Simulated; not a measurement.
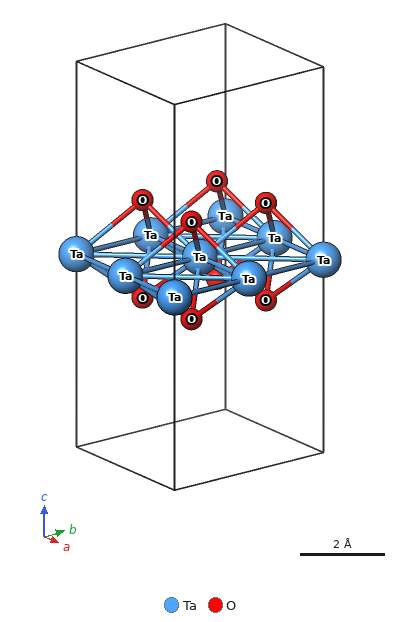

Fig. 1: The input geometry (ball-and-stick view of the 2 × 2 repeat of the cell, with the vacuum cut short, seen slightly off an axis). Near neighbours in the crystal (not all of them lie inside the picture): Ta has 6 O at 2.08 Å and 6 Ta at 2.97 Å; O has 3 Ta at 2.08 Å.

**Band-structure calculation, with input and output: TaO₂**

- system: TaO₂ (slab, 3 atoms in the cell)
- method: DFT PBE+D3(BJ), scalar-relativistic, plane waves, PAW, no spin polarisation

It belongs to a series of runs on one base structure; here: field of +0.35 V/A along the normal, atoms held. Figures and captions count atoms from 1; the log counts them from 0 in places.

Input file
```yaml
crystal:
  lattice:
    - [2.9662657919, 0.0, 0.0]
    - [-1.483132896, 2.5688615302, 0.0]
    - [0.0, 0.0, 32.0]
  atoms:
    - { symbol: Ta, position: [0.0, 0.0, 0.5] }
    - { symbol: O, position: [0.3333333333, 0.6666666667, 0.5369725375] }
    - { symbol: O, position: [0.3333333333, 0.6666666667, 0.4630274625] }
  periodic: [true, true, false]
basis:
  ecutwfc: 420
kpoints:
  mp_grid: { grid: [18, 18, 1] }
  band_path:
    path:
      - [0, 0, 0]
      - [0.5, 0, 0]
      - [0.3333333333333, 0.3333333333333, 0]
      - [0, 0, 0]
    npoints: 8
hamiltonian:
  xc: pbe
  dispersion: d3bj
scf:
  occupations: { method: gaussian, width: 0.1 }
output:
  forces: true
  stress: true
  eigenvalues: true
  write_density: true
  write_potential: true
  elf: true
  volumetric_format: npy
efield:
  axis: 3
  amplitude: 0.35
```

Machine: 1 thread of Intel Xeon (Emerald Rapids), 32 GiB of memory available, shared host.

Launched with:
```bash
dft run input.yaml --threads 1 --pin off --max-ram 2560MiB --backend cpu --events-out ev --progress --plain --runs-dir out
```

What the program printed
```
Engine: dft, x86_64-unknown-linux-gnu
Pseudopotentials: kind: paw
Pseudopotential: Ta, paw, valence charge 13, recommended cutoff 420 eV (normal), Ta.paw
Pseudopotential: O, paw, valence charge 6, recommended cutoff 420 eV (normal), O.paw
Functional definition: PBE
  parameter kappa = 0.804
  parameter beta = 0.06672455060314922
  exchange = pbe_x(kappa = kappa, mu = beta*pi^2/3)
  correlation = pbe_c(beta = beta)
Crystal: 3 atoms, lattice volume = 243.838 Å³
Basis set: ecut = 420 eV, 4691 PW (Γ), exchange–correlation on 40×40×432 points (8 copies of the dense FFT grid, shifted against one another)
Bands: 17, of which v1, the nominal top of the filled ones, is band 13 counted from 1 (12 counted from 0)
Symmetry: 6 space group operations
k-points: 37 of 324 (time reversal used)
Non-local potential: Ta, projectors of the file, l = 0: 3, l = 1: 2, l = 2: 2, l = 3: 1
Non-local potential: O, projectors of the file, l = 0: 2, l = 1: 2, l = 2: 1
PAW form: soft (Blöchl's): semilocal exchange-correlation on the pseudo side does not see the compensation charge
PAW one-centre angular grid: Ta, 590 points (default); XC on 64 Gauss nodes
PAW one-centre angular grid: O, 110 points (default); XC on 64 Gauss nodes
Initial density: superposition of atomic densities (neutral atoms: chi_scale 0, normalization atom, screened)
Initial wavefunctions: pseudopotential atomic-orbital guess
Functional: x = pbe(κ = 0.804, μ = 0.2195149727645171), c = pbe(β = 0.06672455060314922)
SCF iter   1: F=—  HF=-11072.525299 eV  |F-HF|=—  |Δ(HF+E_count)|=         —  Δρ=6.66e-2  dr2=1.20e1  ethr=3.10e-3  p=0.071 e·Å  V_vac-E_F(+/−)=9.34/5.24 eV  ⟨swp⟩=11.9  Hψ=5415  notcnv=0
efield: sawtooth ramp at fractional position 0.7812 (placed from the atoms, in the widest stretch of the axis that holds none; the zero of the levels goes with the place), width 0.4375; the density the first Hamiltonian is built on has a dipole p = 0.071 e·Å; `efield.dipole_correction` is off, so that where the cell repeats along the axis the dipole's images put a field D = 5.30e-2 V/Å through it; the planar-averaged density in the ramp window peaks in size at 5.7e-4 e/Å³
preconditioner: auto → LDOS  [metal: Δε(μ)=0.003 eV  Ē_g=14.071 eV  σ=0.100 eV  W_gap=0.02  n_scr=18 (ndim 8)  ℏωp=9.8 eV  f_vac=0.817  D(μ)=5.72/eV (n_scr^D=20)  β→1.0]
SCF iter   2: F=—  HF=-11069.672588 eV  |F-HF|=—  |Δ(HF+E_count)|=    2.85e0  Δρ=2.72e-2  dr2=2.17e0  ethr=3.10e-3  p=0.052 e·Å  V_vac-E_F(+/−)=7.64/3.08 eV  ⟨swp⟩=4.7  Hψ=2252  notcnv=0  defer=7
SCF iter   3: F=—  HF=-11069.618860 eV  |F-HF|=—  |Δ(HF+E_count)|=   5.37e-2  Δρ=1.57e-2  dr2=7.08e-1  ethr=3.10e-3  p=0.051 e·Å  V_vac-E_F(+/−)=8.52/3.94 eV  ⟨swp⟩=4.6  Hψ=1948  notcnv=0  defer=7
SCF iter   4: F=—  HF=-11069.509242 eV  |F-HF|=—  |Δ(HF+E_count)|=   1.10e-1  Δρ=3.55e-3  dr2=4.28e-2  ethr=2.83e-3  p=0.049 e·Å  V_vac-E_F(+/−)=8.80/4.17 eV  ⟨swp⟩=4.1  Hψ=1341  notcnv=0  defer=8
SCF iter   5: F=—  HF=-11069.507975 eV  |F-HF|=—  |Δ(HF+E_count)|=   1.27e-3  Δρ=1.80e-3  dr2=4.13e-3  ethr=1.71e-4  p=0.050 e·Å  V_vac-E_F(+/−)=9.05/4.44 eV  ⟨swp⟩=3.8  Hψ=1733  notcnv=0  defer=9
SCF iter   6: F=—  HF=-11069.511340 eV  |F-HF|=—  |Δ(HF+E_count)|=   3.36e-3  Δρ=9.48e-4  dr2=9.94e-4  ethr=1.65e-5  p=0.050 e·Å  V_vac-E_F(+/−)=9.10/4.48 eV  ⟨swp⟩=3.7  Hψ=1357  notcnv=0  defer=9
SCF iter   7: F=—  HF=-11069.513156 eV  |F-HF|=—  |Δ(HF+E_count)|=   1.82e-3  Δρ=2.84e-4  dr2=8.77e-5  ethr=3.98e-6  p=0.050 e·Å  V_vac-E_F(+/−)=9.12/4.51 eV  ⟨swp⟩=3.5  Hψ=1348  notcnv=0  defer=9
SCF iter   8: F=—  HF=-11069.513379 eV  |F-HF|=—  |Δ(HF+E_count)|=   2.23e-4  Δρ=6.86e-5  dr2=7.45e-6  ethr=3.51e-7  p=0.050 e·Å  V_vac-E_F(+/−)=9.12/4.51 eV  ⟨swp⟩=3.4  Hψ=1371  notcnv=0  defer=9
SCF iter   9: F=—  HF=-11069.513388 eV  |F-HF|=—  |Δ(HF+E_count)|=   9.57e-6  Δρ=2.08e-5  dr2=6.79e-7  ethr=2.98e-8  p=0.050 e·Å  V_vac-E_F(+/−)=9.11/4.51 eV  ⟨swp⟩=3.8  Hψ=1451  notcnv=0  defer=9
SCF iter  10: F=-11069.513390 eV  HF=-11069.513389 eV  |F-HF|=1.04e-6  |Δ(HF+E_count)|=   8.54e-7  Δρ=7.07e-6  dr2=5.72e-8  ethr=4.00e-10  p=0.050 e·Å  V_vac-E_F(+/−)=9.11/4.50 eV  ⟨swp⟩=25.5  Hψ=8631  notcnv=0
SCF 1 converged in 10 iterations: F = -11069.513390 eV  dr2 = 5.72e-8
  Residual-converged pass: ⟨swp⟩=1.0  Hψ=778  notcnv=0  max |occ|·‖R‖ = 7.1e-9 eV (tolerance 1.0e-8 eV)  dr2=5.72e-8  dr2_onsite=1.89e-9  max |Δocc| = 8.3e-11
  greatest PAW one-centre occupation: 0.999 electrons in one spin orbital (limit 2), on the Ta atom at site 0 (counted from 0), in its partial waves of l = 0
```

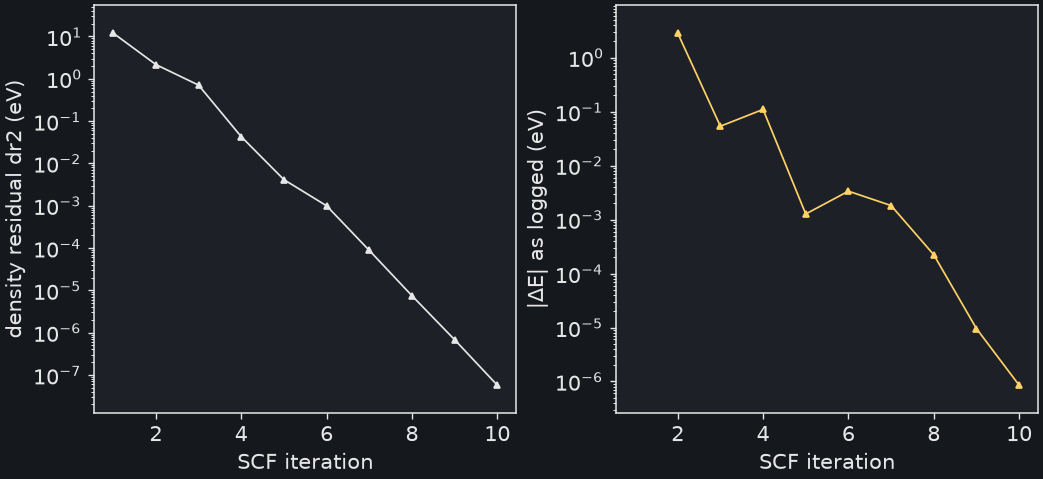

Fig. 2: Convergence of the self-consistent field: density residual dr2 and size of the energy change against the SCF iteration. The residual falls at every step.

```
NSCF: frozen V_eff on 25 k-points
efield: sawtooth ramp at fractional position 0.7812 (kept from the solve that this one continues, or follows in the run), width 0.4375; the density the first Hamiltonian is built on has a dipole p = 0.050 e·Å; `efield.dipole_correction` is off, so that where the cell repeats along the axis the dipole's images put a field D = 3.70e-2 V/Å through it; the planar-averaged density in the ramp window peaks in size at 5.2e-6 e/Å³
WARN: The output density's exchange-correlation potential varies sharply where the density is thin. Do not read a vacuum level from v_tot or v_xc, or from such a field of the output density. On a cell that repeats whose density bears no net charge and no dipole along the vacuum's axis use v_es (v_loc + v_h of the components); under efield.dipole_correction with no amplitude use v_es + v_field, which holds any external_charges[].barrier, or the levels of the report's work_function block, which leave it out; under a non-zero efield.amplitude the vacuum is tilted and has no level; on a cell that repeats and bears such a dipole with no correction it is tilted too, and efield.dipole_correction with no amplitude gives each side of its ramp a level where efield: is served; in a cell that repeats whose density bears a net charge (total_charge, or a fill off its count) it is curved and has none; of a slab under crystal.periodic whose density bears no net charge use v_es, which has a level on each side, short of where the two are joined; of another it falls or rises all the way out and has none; of a slab beside external_charges read slab_vacuum_level instead, which it has where they leave it neutral. The grid or the basis barely resolves most such structure, and the values can differ between equally converged runs; as a rule a tighter scf.convergence.dr2_threshold does not remove it. Where the density itself ripples (under the LDA too) a higher basis.ecutwfc lessens it. The files hold the spikes' plane waves up to the density's cutoff. Files: v_tot_of_output_density and the like, and their columns of v_z.tsv (output.write_potential); v_xc_of_output_density and the like, and their columns of v_comp_z.tsv (output.write_potential_components). Measured: with its Gaussian average of σ = 0.25 Å subtracted twice, the exchange-correlation potential is over 0.1 eV at 25 of the grid points where the equally averaged density (valence and model cores) is under 1e-3 e/Å³, and 0.235 eV at the most among them, at an averaged density of 9.3e-7 e/Å³. The input density's (outcome.potential() and, of a run that writes arrays, v_tot and v_xc) is over 0.1 eV, so measured, at 7822 points of its own thin density, 0.278 eV at the most. See output.write_potential in the manual, Limitations
SCF converged after 10 iterations
Free energy (F): -11069.513390 eV
Harris-Foulkes:  -11069.513389 eV  (|F-HF|=1.04e-6)
Internal energy: -11069.495570 eV  (E = F + TS)
E sigma→0 (E₀):  -11069.504480 eV
Entropy (-TS):   -0.017820 eV (-5.940 meV/atom)
Fermi energy:    -6.802358 eV
Dipole field:    D = 0.037016 V/Å  (p = 0.049880 e·Å, saw-weighted)
Work function:   not extracted (applied field tilts the vacuum); planar V_es + V_field profile in the machine report
Levels:          The Fermi level and band energies are counted from a zero that moves with the ramp; work functions are not
--- Per-component energies (eV) ---
  E_band       = -644.812761
  E_kinetic    = 715.590817
  E_local      = -52553.028187  (includes V_loc(G=0)·N_el)
  E_nonlocal   = 110.158769
  E_hartree    = 25829.305247
  E_xc         = -365.667616
  E_vxc        = -391.826002  (∫ρ·V_xc dr)
  E_paw        = -8712.605754  (= ΣΔE_a)
  E_vpaw       = -184.301602  (= ΣTr[D̂ρ^β])
  E_aug_tail   = 0.005171  (compensation charges beyond the density's cutoff)
  E_efield     = -0.017458  (sawtooth field / dipole correction)
  E_vefield    = -0.017458  (∫n·V_field dr)
  E_ewald      = 23907.188110
  E_disp       = -0.424668  (pairwise vdW)
  E_smearing   = -0.017820  (= −TS)
  E_closure    = -0.000000  (closes the sum)
  Σ components = -11069.513390   (vs F -11069.513390, Δ=0.00e0)
--- Forces (eV/Å), atoms counted from 1 ---
  atom   1  Ta     0.00000000     0.00000000     0.23213910
  atom   2  O      0.00000000    -0.00000000    -0.11500554
  atom   3  O      0.00000000    -0.00000000    -0.11711799
  max |Σ_I F_I| component: 1.56e-5 eV/Å
--- 2D stress c σ (N/m, compression-positive) ---
        0.019236      -0.000000       0.000000
       -0.000000       0.019236       0.000000
        0.000000       0.000000       0.000000
  P = ½ c Tr σ = 0.0192 N/m
--- Band table (eV; the first three rows and the last of 37) ---
  k-point 0: bands = ["-75.2353", "-41.9505", "-41.3587", "-41.3587", "-26.6452", "-24.5864", "-13.5191", "-11.7775", "-11.7775", "-10.4090", "-10.4090", "-9.0747", "-4.9754", "-3.3298", "-2.9610", "-2.9610", "-2.2110"]
  k-point 1: bands = ["-75.2331", "-41.9434", "-41.3929", "-41.3655", "-26.6008", "-24.6027", "-13.4565", "-11.8819", "-11.7243", "-10.4842", "-10.4589", "-9.0281", "-5.0412", "-3.2663", "-2.9450", "-2.8208", "-2.3099"]
  k-point 2: bands = ["-75.2271", "-41.9229", "-41.4900", "-41.3848", "-26.4748", "-24.6497", "-13.2843", "-12.1392", "-11.5717", "-10.6705", "-10.5978", "-8.9346", "-5.3205", "-2.8924", "-2.8517", "-2.5787", "-2.4933"]
  k-point 36: bands = ["-75.1561", "-42.1793", "-41.9730", "-41.6781", "-25.1924", "-25.1161", "-13.4433", "-12.1524", "-11.5580", "-11.3404", "-10.1540", "-9.2348", "-6.8210", "-4.0322", "-1.0660", "-0.2590", "0.1018"]
```

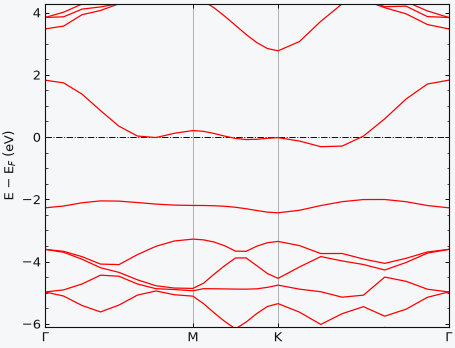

Fig. 3: Band structure along Γ–M–K–Γ, with energies from the Fermi level. Bands cross the Fermi level: a metal at this level of theory.

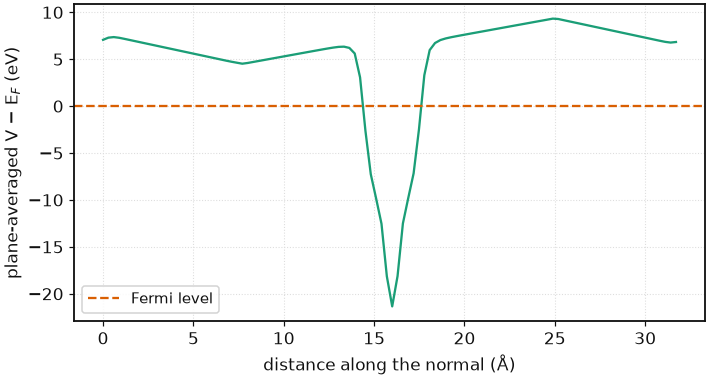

Fig. 4: Plane average of the electrostatic potential energy of an electron across the cell, from the Fermi level.

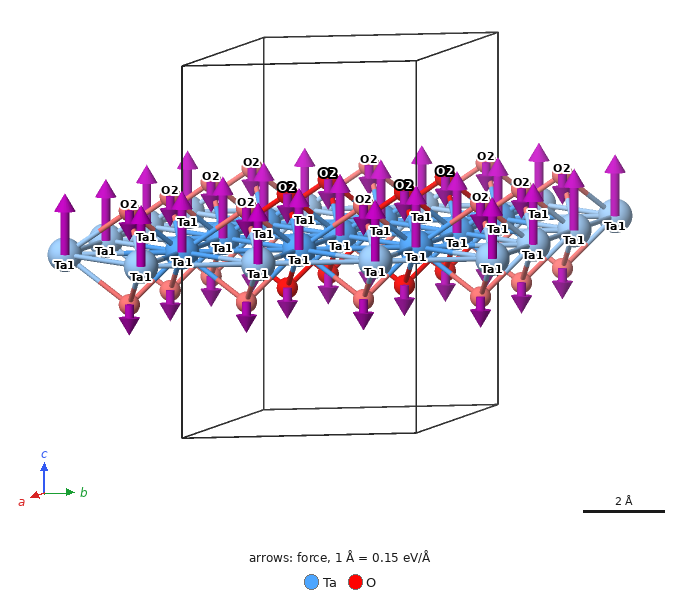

Fig. 5: Forces on the atoms as pink arrows (ball-and-stick view of the 2 × 2 repeat of the cell, with the vacuum cut short, seen slightly off an axis; neighbours outside the cell are drawn fainter; atoms are numbered from 1 in the order of the input). The largest act on Ta1 (0.23 eV/Å); O2, O3 (0.12 eV/Å). The geometry is not a stationary point of this energy.

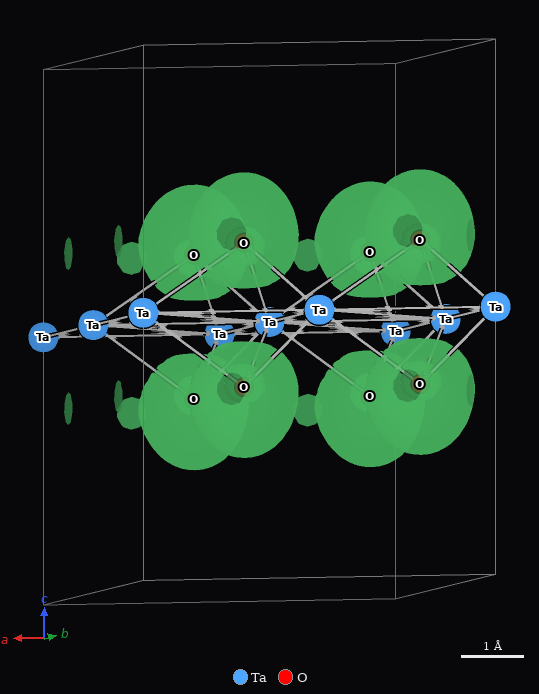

Fig. 6: Isosurface of the ELF at 0.65 (green), seen at an oblique angle. Core shells and regions of very low density are left out. Sticks mark near contacts. Counts are for one cell; the picture repeats the cell along the surface. Along the contacts the grid gives the following. Ta–O (2.08 Å): the ELF peaks at about 0.80 in the valence shell of O, 0.6 Å from its nucleus, and drops to about 0.20 between the two atoms; no shared pair; the contact is polar. Ta–Ta (2.97 Å): the ELF is about 0.20 at the midpoint (no localised pair between them). In a PAW calculation such maps are meaningful between the atoms, not at the nuclei.

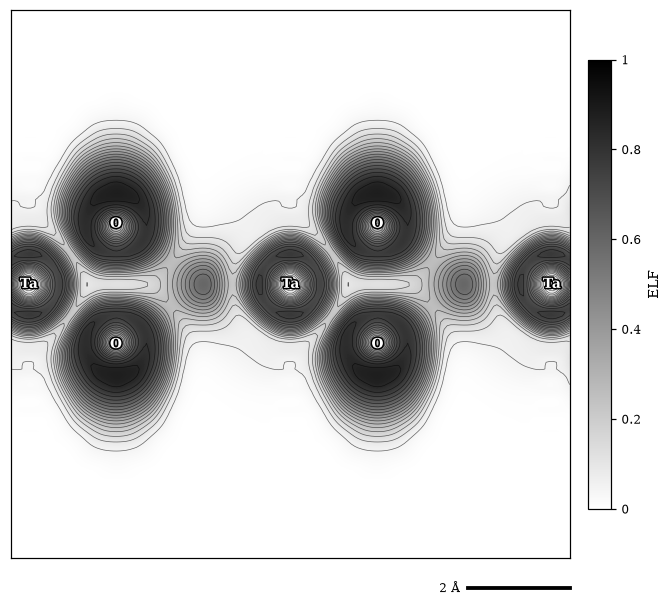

Fig. 7: ELF on the (110) plane of the calculation cell, a cut from vacuum to vacuum. Ta–O (2.08 Å): the ELF peaks at about 0.80 in the valence shell of O, 0.6 Å from its nucleus, and drops to about 0.20 between the two atoms; no shared pair; the contact is polar. The strong features right at Ta lie inside the PAW spheres (semicore, d or f shells) and say nothing about bonding.

Key numbers

```tsv
quantity	value
outcome	converged
electrons treated	25
free energy	−11069.5134 eV
Fermi energy	−6.802 eV
gap on the k-point mesh	none (metallic)
largest force (length of the vector)	0.232 eV/Å
wall time	13 s
peak memory	0.51 GiB
```

Notes

Warnings of the run: the exchange-correlation potential is rough where the density is thin. Spin–orbit coupling is left out, which matters for Ta. The cell holds an odd number of electrons but the run has no spin polarisation, so it comes out as a metal.
